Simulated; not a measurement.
# The crystal structure of GeBr₂

GeBr₂ in the cubic space group Fm3̄m; a = 6.856 Å. The picture shows the structure after relaxing cell and atoms with PBEsol.

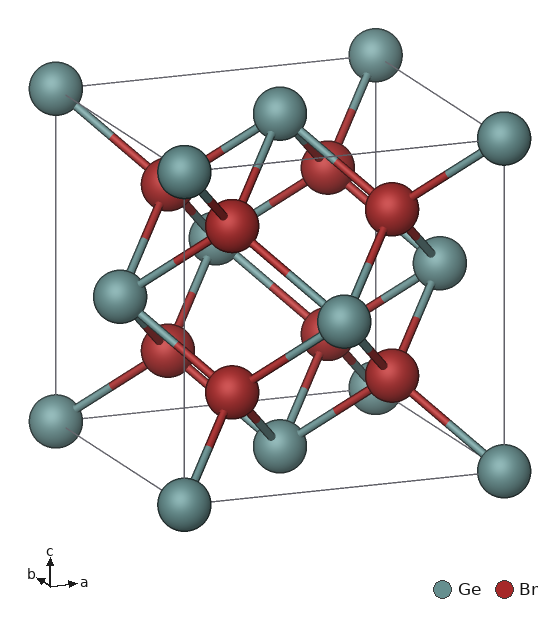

The frame is the conventional cell.

Around each Ge lie eight Br, at the corners of a regular cube, 2.97 Å away. Each Br has four Ge neighbours, 2.97 Å away, at the corners of a regular tetrahedron. Taken together, the bonds run through the whole crystal in three dimensions.

The conventional cell holds 4 formula units in 322.2 Å³, which makes a density of 4.79 g/cm³. The structure was constructed for the calculation and doesn't come from an experiment.

The run (cell relaxation, PBEsol, GeBr2, 3 atoms, k-mesh 6×6×6, cutoff 420 eV) took 2 s on 4 threads of Arm Neoverse V2, shared host.
